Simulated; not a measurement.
**Hf3AlN4: a trial structure relaxed**

Where does this trial cell of Hf3AlN4 go when cell and atoms are let free?

Program: an electronic-structure code. Level of theory: DFT PBE, scalar-relativistic, plane waves, PAW. These are calculated values, not measurements.

## (1) The system as given

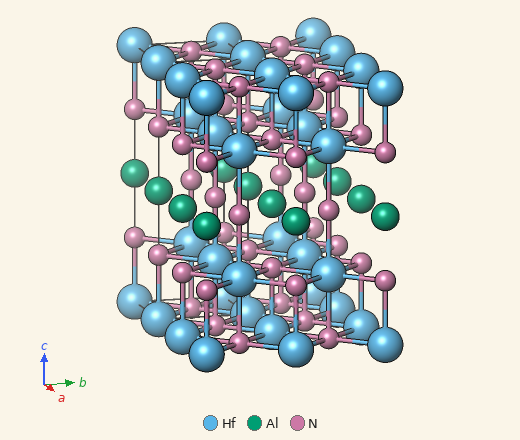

Start, viewed slightly off an axis; hafnium blue, aluminium teal, nitrogen pink. 3×2×1 cells are drawn. Atoms on the faces are drawn again on the opposite ones.

As a file:

```cif
data_structure
_symmetry_space_group_name_H-M 'P4/mmm'
_symmetry_Int_Tables_number 123
_cell_length_a 3.4453
_cell_length_b 3.4453
_cell_length_c 9.7449
_cell_angle_alpha 90.000
_cell_angle_beta 90.000
_cell_angle_gamma 90.000
_cell_volume 115.68
loop_
_atom_site_label
_atom_site_type_symbol
_atom_site_symmetry_multiplicity
_atom_site_Wyckoff_symbol
_atom_site_fract_x
_atom_site_fract_y
_atom_site_fract_z
_atom_site_occupancy
Hf1 Hf 1 a 0.00000 0.00000 0.00000 1
Hf2 Hf 2 h 0.50000 0.50000 0.25000 1
Al1 Al 1 b 0.00000 0.00000 0.50000 1
N1 N 2 g 0.00000 0.00000 0.25000 1
N2 N 1 d 0.50000 0.50000 0.50000 1
N3 N 1 c 0.50000 0.50000 0.00000 1
```

The start is an ordering of an alloy on its end members' structure types: elements ordered on the sites of the HfN type, Hf/Al on Hf (P4/mmm, No. 123).

## (2) Probe: one point on a coarse mesh

File input.yaml:

```yaml
crystal:
  lattice:
    - [3.4453365, 0.0, 0.0]
    - [0.0, 3.4453365, 0.0]
    - [0.0, 0.0, 9.74488322]
  atoms:
    - { symbol: Hf, position: [0.0, 0.0, 0.0] }
    - { symbol: Hf, position: [0.5, 0.5, 0.25] }
    - { symbol: Hf, position: [0.5, 0.5, 0.75] }
    - { symbol: Al, position: [0.0, 0.0, 0.5] }
    - { symbol: "N", position: [0.0, 0.0, 0.25] }
    - { symbol: "N", position: [0.5, 0.5, 0.5] }
    - { symbol: "N", position: [0.0, 0.0, 0.75] }
    - { symbol: "N", position: [0.5, 0.5, 0.0] }
basis:
  ecutwfc: 420
kpoints:
  mp_grid: { grid: [6, 6, 2] }
hamiltonian:
  xc: pbe
scf:
  occupations: { method: gaussian, width: 0.1 }
  lower_state_search: "off"
output:
  forces: true
  stress: true
  eigenvalues: true
```

On the command line:

```console
> dft run input.yaml --threads 1 --pin off --max-ram 2560MiB --backend cpu --events-out ev --progress --plain --runs-dir out
```

The program printed (excerpt; [...] marks lines left out):

```text
[...]
SCF converged after 9 iterations
Free energy (F): -49245.143022 eV
[...]
E sigma→0 (E₀):  -49245.137759 eV
Entropy (-TS):   -0.010526 eV (-1.316 meV/atom)
Fermi energy:    15.777362 eV
[...]
--- Forces (eV/Å), atoms counted from 1 ---
  atom   1  Hf    -0.00000000    -0.00000000     0.00000000
  atom   2  Hf     0.00000000     0.00000000    -0.42387700
  atom   3  Hf     0.00000000     0.00000000     0.42387700
  atom   4  Al    -0.00000000    -0.00000000     0.00000000
  atom   5  N      0.00000000     0.00000000     0.33429475
  atom   6  N     -0.00000000    -0.00000000     0.00000000
  atom   7  N      0.00000000     0.00000000    -0.33429475
  atom   8  N      0.00000000    -0.00000000     0.00000000
[...]
--- Stress (GPa, compression-positive) ---
      -35.500598       0.000000       0.000000
        0.000000     -35.500598       0.000000
        0.000000       0.000000     -32.414076
  P = ⅓ Tr σ = -34.4718 GPa (-344.718 kbar)
--- Band table (eV; the first three rows and the last of 20) ---
[...]
```

Wall time 18 s (1 thread of Intel Xeon at 2.50GHz (Skylake/Cascade Lake), shared host); peak memory 0.45 GiB.

The probe gives pressure -34.5 GPa, largest force 0.42 eV/Å, gap on this mesh none (metal). A cheap, loose relaxation comes first.

(Continued in part 2 of 3.)
